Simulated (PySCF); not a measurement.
Run report: C3H8GeSi, spin–spin coupling calculation

C3H8GeSi, SMILES C#[C][GeH2][CH2][SiH3], computed with PBE0/3-21G indirect spin-spin coupling, non-relativistic, gas phase (PySCF 2.14.0).

The geometry comes from this level: GFN2-xTB. It belongs to a series of runs on one base structure; here: PBE0/3-21G; level_shift 0.2. Figures and captions count atoms from 1; the log counts them from 0 in places.

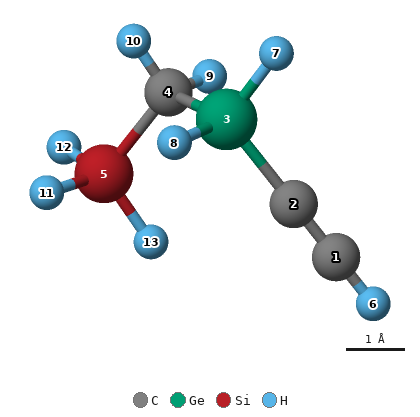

*The structure as given in the input (ball-and-stick view, seen at a tilt; atoms are numbered from 1 in the order of the input). Sticks mark near contacts.*

Bond lengths as drawn: C–C 1.20 Å, C–Ge 1.90 to 1.97 Å, C–H 1.05 to 1.09 Å, C–Si 1.90 Å, Ge–H 1.50 to 1.51 Å and H–Si 1.46 to 1.47 Å.

**Input file**
```
{"job": {"kind": "j", "xc": "PBE0", "basis": "3-21G", "scf": {"level_shift": 0.2}}, "charge": 0, "multiplicity": 1}
C     -2.816693     1.055108     0.193524
C     -1.998146     0.183010     0.320250
Ge    -0.673894    -1.171219     0.457851
C      0.884872    -0.717030    -0.653064
Si     1.738695     0.892842    -0.115491
H     -3.538521     1.815773     0.094180
H     -1.322382    -2.463961     0.024773
H     -0.321718    -1.306275     1.913685
H      0.557430    -0.631641    -1.689538
H      1.593794    -1.543836    -0.613467
H      2.223082     0.750389     1.260670
H      2.876065     1.130743    -1.010486
H      0.793029     2.006583    -0.200616
```

The first line tells a small driver script what to run in PySCF; the rest is the geometry in Å.

Hardware: 1 CPU thread, shared host.

Launched with:
```bash
OMP_NUM_THREADS=1 python <driver script> task.json out
```

**What the program printed**
```
final grid: 101568 points
cycle   1  E = -2472.7719020344  dE = -1.801e+00  |g| = 2.817e-01  |ddm| = 3.281e+00
cycle   2  E = -2472.7885182569  dE = -1.662e-02  |g| = 1.806e-01  |ddm| = 6.110e-01
cycle   3  E = -2472.7964070687  dE = -7.889e-03  |g| = 4.551e-02  |ddm| = 1.860e-01
cycle   4  E = -2472.7968993137  dE = -4.922e-04  |g| = 1.520e-02  |ddm| = 5.321e-02
cycle   5  E = -2472.7969545181  dE = -5.520e-05  |g| = 3.884e-03  |ddm| = 1.704e-02
cycle   6  E = -2472.7969592484  dE = -4.730e-06  |g| = 6.888e-04  |ddm| = 5.318e-03
cycle   7  E = -2472.7969594584  dE = -2.100e-07  |g| = 1.625e-04  |ddm| = 1.402e-03
cycle   8  E = -2472.7969594746  dE = -1.620e-08  |g| = 4.184e-05  |ddm| = 4.056e-04
cycle   9  E = -2472.7969594765  dE = -1.839e-09  |g| = 1.520e-05  |ddm| = 1.313e-04
cycle  10  E = -2472.7969594768  dE = -2.997e-10  |g| = 5.847e-06  |ddm| = 4.745e-05
level shift removed, Fock matrix diagonalised once more
converged SCF energy = -2472.7969594768

Indirect spin-spin couplings (Hz)
  i      j    bonds     total        FC       PSO       DSO        SD
  0 C    1 C    1    108.977   104.760     4.054     0.162         -
  0 C    3 C    3      1.831     1.945    -0.050    -0.063         -
  0 C    5 H    1    160.466   160.841    -1.007     0.632         -
  0 C    6 H    3      3.711     3.961     0.181    -0.431         -
  0 C    7 H    3      3.742     3.993     0.190    -0.442         -
  0 C    8 H    4     -0.308    -0.202     0.006    -0.112         -
  0 C    9 H    4      0.271     0.572     0.120    -0.421         -
  0 C   12 H    5      0.155     0.102    -0.103     0.157         -
  1 C    3 C    2      1.521     1.581    -0.007    -0.053         -
  1 C    4 Si   3     -0.336    -0.334    -0.002    -0.009     0.007
  1 C    5 H    2     16.378    13.858     3.532    -1.012         -
  1 C    6 H    2      1.266     1.709     0.022    -0.465         -
  1 C    7 H    2      1.131     1.584     0.022    -0.474         -
  1 C    8 H    3      0.255     0.213     0.028     0.014         -
  1 C    9 H    3      5.274     5.761     0.121    -0.608         -
  1 C   11 H    4     -0.393    -0.215     0.043    -0.221         -
  1 C   12 H    4      0.230    -0.067    -0.038     0.335         -
  3 C    4 Si   1    -30.671   -30.667     1.055    -0.121    -0.938
  3 C    5 H    4     -1.121    -0.919     0.038    -0.241         -
  3 C    6 H    2      2.100     2.656     0.060    -0.617         -
  3 C    7 H    2      4.138     4.702     0.061    -0.624         -
  3 C    8 H    1     98.319    95.593     1.419     1.307         -
  3 C    9 H    1     97.189    94.430     1.461     1.299         -
  3 C   10 H    2      1.183     1.171     0.050    -0.037         -
  3 C   11 H    2      0.094     0.079     0.061    -0.046         -
  3 C   12 H    2      0.671     0.658     0.048    -0.035         -
  4 Si   6 H    3     -5.069    -5.482    -0.084     0.513    -0.017
  4 Si   7 H    3     -0.784    -0.821    -0.041     0.040     0.037
  4 Si   8 H    2      5.980     5.960     0.101     0.029    -0.109
  4 Si   9 H    2      6.022     5.982     0.113     0.036    -0.108
  4 Si  10 H    1   -115.842  -115.991     0.614    -0.295    -0.171
  4 Si  11 H    1   -114.925  -115.104     0.607    -0.260    -0.168
  4 Si  12 H    1   -120.440  -120.597     0.649    -0.302    -0.190
  5 H    6 H    4     -2.808    -1.679     0.279    -1.408         -
  5 H    7 H    4     -2.760    -1.613     0.282    -1.429         -
  5 H    8 H    5     -0.370     0.095     0.123    -0.589         -
  5 H    9 H    5     -0.918     0.080     0.315    -1.313         -
  5 H   10 H    6     -0.499    -0.003     0.125    -0.621         -
  5 H   11 H    6     -0.580    -0.017     0.129    -0.692         -
  6 H    7 H    2     -0.133     3.695     0.253    -4.082         -
  6 H    8 H    3      0.083     0.768     0.078    -0.763         -
  6 H    9 H    3      0.045     0.684     0.074    -0.713         -
  6 H   10 H    4     -2.126    -0.139     0.250    -2.237         -
  6 H   11 H    4      1.529     2.954     0.262    -1.687         -
  6 H   12 H    4     -2.309    -0.253     0.270    -2.327         -
  7 H    8 H    3      3.397     6.891     0.562    -4.055         -
  7 H    9 H    3     -0.882    -0.011     0.122    -0.994         -
  7 H   10 H    4      1.118    -0.041    -0.190     1.348         -
  7 H   11 H    4     -1.375    -0.287     0.194    -1.282         -
  7 H   12 H    4     -0.608    -0.051     0.070    -0.626         -
  8 H    9 H    2    -13.658   -13.716     1.077    -1.019         -
  8 H   10 H    3      6.568     8.196     0.477    -2.105         -
  8 H   11 H    3      1.677     1.643     0.041    -0.007         -
  8 H   12 H    3      1.105     1.089     0.048    -0.032         -
  9 H   10 H    3      1.096     1.083     0.066    -0.052         -
  9 H   11 H    3      1.662     1.641     0.052    -0.031         -
  9 H   12 H    3      6.536     8.171     0.472    -2.107         -
 10 H   11 H    2     -2.540    -0.887     0.163    -1.816         -
 10 H   12 H    2     -2.628    -1.052     0.144    -1.720         -
 11 H   12 H    2     -2.184    -0.497     0.153    -1.840         -
```

**Results in brief**

```json
{"quantity": "outcome", "value": "converged"}
{"quantity": "total energy", "value": "−2472.796959 hartree"}
{"quantity": "HOMO", "value": "−7.90 eV"}
{"quantity": "LUMO", "value": "0.57 eV"}
{"quantity": "dipole moment", "value": "0.67 D"}
{"quantity": "wall time", "value": "9.3 s"}
{"quantity": "peak memory", "value": "0.57 GiB"}
```

Settings chosen away from the usual ones: PBE0/3-21G; level_shift 0.2. Spin–orbit coupling is left out, which matters for the heavy atoms.

Hardware: one thread of Arm Neoverse V1. The machine was shared with other jobs.
